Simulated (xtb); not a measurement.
# C2H9GaN2 (SMILES NC[CH](N)[GaH2]): GFN1-xTB

Wanted: a geometry optimisation of C2H9GaN2. 

Program for the calculation: xtb 6.7.1.

5 further runs of the same task are left out: 5 set aside as unsound or not needed.

**1. The molecule**

The species is C2H9GaN2 (14 atoms), meant as a singlet with charge 0. As SMILES, `NC[CH](N)[GaH2]`. All atoms were displaced at random from a relaxed shape. The run starts from this shape.

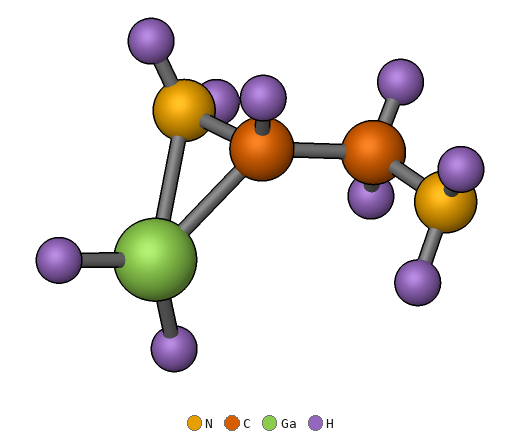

Viewed from a chosen angle; nitrogen amber, carbon orange, gallium green, hydrogen purple.

**2. A geometry optimisation at GFN1-xTB**

struc.tmol

```
$coord
     -2.315141269802      3.223116878162      1.404217688687  n
     -1.764739638743      0.651218519807      1.411663209618  c
      0.847617755940     -0.046487262666      0.462302599128  c
      1.286317675772     -2.752423895040      0.142201890878  n
      1.800738921417     -0.614123195981     -3.099812248530  ga
     -1.233102988102      4.452893948284      2.557763206942  h
     -2.038882207642      3.973281457854     -0.544071048541  h
     -3.203350342898     -0.388792252881      0.136872863207  h
     -2.239363252204     -0.183265639566      3.085563713550  h
      2.148354042042      0.671136233161      1.820392073113  h
      2.614927422212     -3.450205266558      1.347525904948  h
     -0.405213972904     -3.801921092873      0.349693819362  h
      4.484074429341     -0.647628040170     -3.880042370865  h
     -0.376282265935     -1.046133485332     -5.134102421690  h
$end
```

Command:

```bash
$ xtb --chrg 0 --gfn1 -o lax -P 1 -- struc.tmol > run.log
```

The program printed:

```text
* xtb version 6.7.1
   ID    Z sym.   atoms
    1    7 n      1, 4
    2    6 c      2, 3
    3   31 ga     5
    4    1 h      6-14

           -------------------------------------------------
          |                Calculation Setup                |
           -------------------------------------------------

          program call               : xtb --chrg 0 --gfn1 -o lax -P 1 -- struc.tmol
          coordinate file            : struc.tmol
          omp threads                :                     1

########################################################################
[WARNING] Please study the warnings concerning your input carefully
-1- prog_main_parseArguments: The use of '--gfn1' is discouraged, please use '--gfn 1' next time
########################################################################

           -------------------------------------------------
          |                 G F N 1 - x T B                 |
           -------------------------------------------------

      * Hamiltonian:
        H0-scaling (s, p, d)           1.850000    2.250000    2.000000
        zeta-weighting                 0.000000
      * Dispersion:
        s8                             2.400000
        a1                             0.630000
        a2                             5.000000
        s9                             0.000000
      * Repulsion:
        kExp                           1.500000
        rExp                           1.000000
      * Coulomb:
        alpha                          2.000000
        third order                    atomic
        anisotropic                    false
      * Halogen bond correction:
        rad-scale                      1.300000
        damping                        0.440000

          ...................................................
          :                      SETUP                      :
          :.................................................:
          :  # basis functions                  44          :
          :  # atomic orbitals                  43          :
          :  # shells                           29          :
          :  # electrons                        30          :
          :  # halogen bonds                     0          :
          :  max. iterations                   250          :
          :  Hamiltonian                  GFN1-xTB          :
          :  restarted?                      false          :
          :  GBSA solvation                  false          :
          :  PC potential                    false          :
          :  electronic temp.          300.0000000     K    :
          :  accuracy                    1.0000000          :
          :  -> integral cutoff          0.2500000E+02      :
          :  -> integral neglect         0.1000000E-07      :
          :  -> SCF convergence          0.1000000E-05 Eh   :
          :  -> wf. convergence          0.2000000E-04 e    :
          :  Broyden damping             0.4000000          :
          :  net charge                          0          :
          :  unpaired electrons                  0          :
          ...................................................

 iter      E             dE          RMSdq      gap      omega  full diag
   1    -16.8828681 -0.168829E+02  0.675E+00    5.03       0.0  T
   2    -16.9242430 -0.413749E-01  0.415E+00    5.88       1.0  T
   3    -16.9244502 -0.207245E-03  0.628E-01    5.68       1.0  T
[... 6 lines of this table left out ...]
  10    -16.9259810 -0.114113E-10  0.120E-05    5.80    2220.4  T

   *** convergence criteria satisfied after 10 iterations ***

         #    Occupation            Energy/Eh            Energy/eV
      -------------------------------------------------------------
         1        2.0000           -0.7691497             -20.9296
       ...           ...                  ...                  ...
         9        2.0000           -0.5121031             -13.9350
        10        2.0000           -0.4875962             -13.2682
        11        2.0000           -0.4636215             -12.6158
[... 8 lines of this table left out ...]
        20                         -0.1127746              -3.0688
       ...                                ...                  ...
        43                          0.9720661              26.4513
      -------------------------------------------------------------
                  HL-Gap            0.2131415 Eh            5.7999 eV
             Fermi-level           -0.2637019 Eh           -7.1757 eV

 SCC (total)                   0 d,  0 h,  0 min,  0.025 sec
 SCC setup                      ...        0 min,  0.000 sec (  0.606%)
 Dispersion                     ...        0 min,  0.000 sec (  0.309%)
 classical contributions        ...        0 min,  0.000 sec (  0.122%)
 integral evaluation            ...        0 min,  0.006 sec ( 24.644%)
 iterations                     ...        0 min,  0.006 sec ( 24.666%)
 molecular gradient             ...        0 min,  0.012 sec ( 48.534%)
 printout                       ...        0 min,  0.000 sec (  1.037%)

[... 3 lines left out ...]
         :: total energy             -16.758503895107 Eh    ::
[... 38 lines left out ...]
          :   energy convergence         0.2000000E-04 Eh   :
          :   grad. convergence          0.2500000E-02 Eh/α :
[... 26 lines left out ...]
 * total energy  :   -16.7585039 Eh     change       -0.1094236E-11 Eh
[... 16 lines left out ...]
 * total energy  :   -16.7843487 Eh     change       -0.2584484E-01 Eh
[... 18 lines left out ...]
 * total energy  :   -16.7891995 Eh     change       -0.4850754E-02 Eh
[... 18 lines left out ...]
 * total energy  :   -16.7897581 Eh     change       -0.5586142E-03 Eh
[... 18 lines left out ...]
 * total energy  :   -16.7899982 Eh     change       -0.2401291E-03 Eh
[... 17 lines left out ...]
 * total energy  :   -16.7900791 Eh     change       -0.8090220E-04 Eh
[... 17 lines left out ...]
 * total energy  :   -16.7901347 Eh     change       -0.5560272E-04 Eh
[... 17 lines left out ...]
 * total energy  :   -16.7901913 Eh     change       -0.5655346E-04 Eh
[... 17 lines left out ...]
 * total energy  :   -16.7902223 Eh     change       -0.3100891E-04 Eh
[... 17 lines left out ...]
 * total energy  :   -16.7902621 Eh     change       -0.3977631E-04 Eh
[... 17 lines left out ...]
 * total energy  :   -16.7902991 Eh     change       -0.3704341E-04 Eh
[... 17 lines left out ...]
 * total energy  :   -16.7903395 Eh     change       -0.4042604E-04 Eh
[... 17 lines left out ...]
 * total energy  :   -16.7903619 Eh     change       -0.2237750E-04 Eh
[... 17 lines left out ...]
 * total energy  :   -16.7903664 Eh     change       -0.4438078E-05 Eh
[... 4 lines left out ...]
   *** GEOMETRY OPTIMIZATION CONVERGED AFTER 14 ITERATIONS ***
[... 2 lines left out ...]
 total energy gain   :        -0.0318625 Eh      -19.9940 kcal/mol
[... 15 lines left out ...]
 final structure:
[... 42 lines left out ...]
          |                Final Singlepoint                |
[... 19 lines left out ...]
          :  -> SCF convergence          0.1000000E-05 Eh   :
          :  -> wf. convergence          0.2000000E-04 e    :
[... 10 lines left out ...]
   *** convergence criteria satisfied after 3 iterations ***
[... 16 lines left out ...]
 SCC (total)                   0 d,  0 h,  0 min,  0.012 sec
 SCC setup                      ...        0 min,  0.000 sec (  0.707%)
 Dispersion                     ...        0 min,  0.000 sec (  0.352%)
 classical contributions        ...        0 min,  0.000 sec (  0.131%)
 integral evaluation            ...        0 min,  0.003 sec ( 27.915%)
 iterations                     ...        0 min,  0.001 sec (  9.483%)
 molecular gradient             ...        0 min,  0.007 sec ( 59.932%)
 printout                       ...        0 min,  0.000 sec (  1.408%)

         :::::::::::::::::::::::::::::::::::::::::::::::::::::
         ::                     SUMMARY                     ::
         :::::::::::::::::::::::::::::::::::::::::::::::::::::
         :: total energy             -16.790366364606 Eh    ::
         :: gradient norm              0.001638712653 Eh/a0 ::
         :: HOMO-LUMO gap              5.420524010743 eV    ::
         ::.................................................::
         :: SCC energy               -16.951930731102 Eh    ::
         :: -> electrostatic           0.035353677153 Eh    ::
         :: repulsion energy           0.166291102788 Eh    ::
         :: dispersion energy         -0.004726736292 Eh    ::
         :: halogen bond corr.         0.000000000000 Eh    ::
         :: add. restraining           0.000000000000 Eh    ::
         :: total charge              -0.000000000000 e     ::
         :::::::::::::::::::::::::::::::::::::::::::::::::::::

           -------------------------------------------------
          |                Property Printout                |
           -------------------------------------------------

    * Orbital Energies and Occupations

         #    Occupation            Energy/Eh            Energy/eV
      -------------------------------------------------------------
         1        2.0000           -0.7623970             -20.7459
       ...           ...                  ...                  ...
         3        2.0000           -0.6251448             -17.0111
         4        2.0000           -0.5967415             -16.2382
         5        2.0000           -0.5743775             -15.6296
[... 20 lines of this table left out ...]
        26                         -0.0244447              -0.6652
       ...                                ...                  ...
        43                          0.9110057              24.7897
      -------------------------------------------------------------
                  HL-Gap            0.1992006 Eh            5.4205 eV
             Fermi-level           -0.2875669 Eh           -7.8251 eV

  Mulliken/CM5 charges         n(s)   n(p)   n(d)
     1n    -0.48550 -0.93671   1.468  4.018  0.000
     2c     0.08642  0.03791   1.013  2.900  0.000
     3c    -0.05844 -0.06304   1.073  2.985  0.000
[... 10 lines of this table left out ...]
    14h    -0.12713 -0.06924   1.127  0.000  0.000

Wiberg/Mayer (AO) data.
largest (>0.10) Wiberg bond orders for each atom

 ---------------------------------------------------------------------------
     #   Z sym  total        # sym  WBO       # sym  WBO       # sym  WBO
 ---------------------------------------------------------------------------
     1   7 n    2.969 --     2 c    0.996     6 h    0.959     7 h    0.956
     2   6 c    3.976 --     1 n    0.996     3 c    0.995     9 h    0.977
                             8 h    0.973
     3   6 c    3.847 --     2 c    0.995    10 h    0.962     4 n    0.929
                             5 ga   0.820
     4   7 n    3.203 --    12 h    0.950    11 h    0.947     3 c    0.929
                             5 ga   0.350
     5  31 ga   2.994 --    13 h    0.877    14 h    0.876     3 c    0.820
                             4 n    0.350
     6   1 h    0.974 --     1 n    0.959
     7   1 h    0.977 --     1 n    0.956
     8   1 h    1.013 --     2 c    0.973
[... 5 lines of this table left out ...]
    14   1 h    0.986 --     5 ga   0.876
 ---------------------------------------------------------------------------

Topologies differ in total number of bonds
Writing topology from bond orders to xtbtopo.mol

 dipole moment from electron density (au)
     X       Y       Z
   0.2249  -0.1909   0.8588  total (Debye):    2.308

           -------------------------------------------------
          |                Geometry Summary                 |
           -------------------------------------------------

      molecular mass/u    :      130.8294110
   center of mass at/Å    :        0.3912863      -0.0488253      -0.7629613
  moments of inertia/u·Å² :        0.9069888E+02   0.2866990E+03   0.3500660E+03
rotational constants/cm⁻¹ :        0.1858637E+00   0.5879907E-01   0.4815559E-01

 * 13 selected distances

     #   Z          #   Z                                           value/Å
     1   7 n        2   6 c                                       1.4583668
     2   6 c        3   6 c                                       1.5308099
     3   6 c        4   7 n                                       1.5156558
     3   6 c        5  31 ga                                      1.9934363 (max)
     1   7 n        6   1 h                                       1.0152298
     1   7 n        7   1 h                                       1.0171385
     2   6 c        8   1 h                                       1.0981764
     2   6 c        9   1 h                                       1.0973172
     3   6 c       10   1 h                                       1.1010477
     4   7 n       11   1 h                                       1.0141237 (min)
     4   7 n       12   1 h                                       1.0144184
     5  31 ga      13   1 h                                       1.5543019
     5  31 ga      14   1 h                                       1.5552104

 * 6 distinct bonds (by element types)

   Z      Z             #   av. dist./Å        max./Å        min./Å
   1 H    6 C           3     1.0988471     1.1010477     1.0973172
   6 C    6 C           1     1.5308099     1.5308099     1.5308099
   1 H    7 N           4     1.0152276     1.0171385     1.0141237
   6 C    7 N           2     1.4870113     1.5156558     1.4583668
   1 H   31 Ga          2     1.5547562     1.5552104     1.5543019
   6 C   31 Ga          1     1.9934363     1.9934363     1.9934363

optimized geometry written to: xtbopt.tmol

           -------------------------------------------------
          | TOTAL ENERGY              -16.790366364606 Eh   |
          | GRADIENT NORM               0.001638712653 Eh/α |
          | HOMO-LUMO GAP               5.420524010743 eV   |
           -------------------------------------------------

------------------------------------------------------------------------
------------------------------------------------------------------------
 total:
 * wall-time:     0 d,  0 h,  0 min,  0.290 sec
 *  cpu-time:     0 d,  0 h,  0 min,  0.290 sec
 * ratio c/w:     1.000 speedup
 SCF:
 * wall-time:     0 d,  0 h,  0 min,  0.025 sec
 *  cpu-time:     0 d,  0 h,  0 min,  0.025 sec
 * ratio c/w:     1.000 speedup
 ANC optimizer:
 * wall-time:     0 d,  0 h,  0 min,  0.253 sec
 *  cpu-time:     0 d,  0 h,  0 min,  0.253 sec
 * ratio c/w:     1.000 speedup
```

Standard error:

```text
normal termination of xtb
```

Wall time 0.32 s (1 thread of Intel Xeon at 2.70GHz, shared host).

Steps, from the record of the run:

```tsv
step	energy from the first frame kept (eV)
0	0.0000
1	-0.7033
2	-0.8353
3	-0.8505
4	-0.8570
5	-0.8592
6	-0.8607
7	-0.8623
8	-0.8631
9	-0.8642
10	-0.8652
11	-0.8663
12	-0.8669
13	-0.8670
```

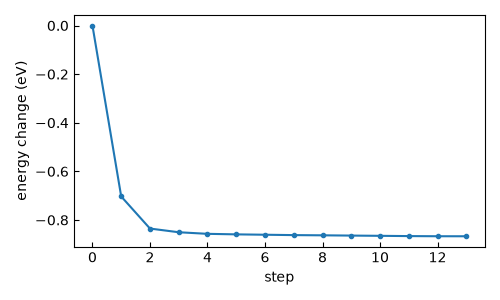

Energy along the run.

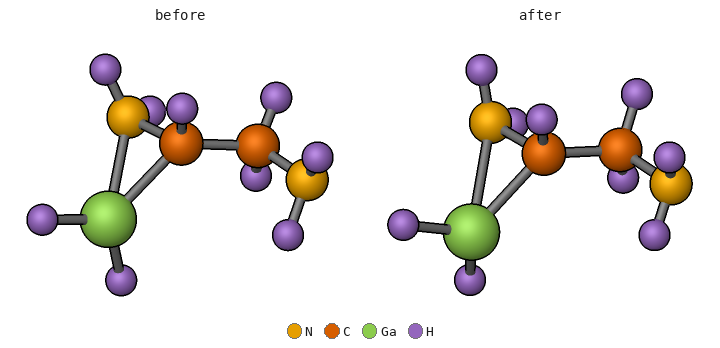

Before and after, at one scale.

After the run. Bond lengths: N1–C2 1.458 Å, C2–C3 1.531 Å, C3–N4 1.516 Å, C3–Ga5 1.993 Å, N1–H6 1.015 Å, N1–H7 1.017 Å, C2–H8 1.098 Å, C2–H9 1.097 Å, C3–H10 1.101 Å, N4–H11 1.014 Å, N4–H12 1.014 Å, Ga5–H13 1.554 Å, Ga5–H14 1.555 Å. Some angles: N1–C2–C3 110.6°, C2–C3–N4 110.5°, C2–C3–Ga5 129.5°, N4–C3–Ga5 78.2°, N1–C2–H8 108.3°, N1–C2–H9 108.2°, C3–C2–H8 110.7°, C3–C2–H9 111.0°, C2–N1–H6 108.5°, C2–N1–H7 108.2°.

**3. What came out**

Level: GFN1-xTB.

```
               quantity          value
total energy at the end   -16.79037 Eh
          dipole moment         2.31 D
            HOMO energy      -10.54 eV
            LUMO energy       -5.11 eV
          HOMO–LUMO gap        5.42 eV
      dispersion energy  -12.41 kJ/mol
```

What this shows: At the final geometry: Bond lengths: N1–C2 1.458 Å, C2–C3 1.531 Å, C3–N4 1.516 Å, C3–Ga5 1.993 Å, N1–H6 1.015 Å, N1–H7 1.017 Å, C2–H8 1.098 Å, C2–H9 1.097 Å, C3–H10 1.101 Å, N4–H11 1.014 Å, N4–H12 1.014 Å, Ga5–H13 1.554 Å, Ga5–H14 1.555 Å. Some angles: N1–C2–C3 110.6°, C2–C3–N4 110.5°, C2–C3–Ga5 129.5°, N4–C3–Ga5 78.2°, N1–C2–H8 108.3°, N1–C2–H9 108.2°, C3–C2–H8 110.7°, C3–C2–H9 111.0°, C2–N1–H6 108.5°, C2–N1–H7 108.2°. The optimisation took 14 steps and changed the energy by -0.867 eV. Mulliken charges run from -0.49 on N1 to +0.31 on Ga5.
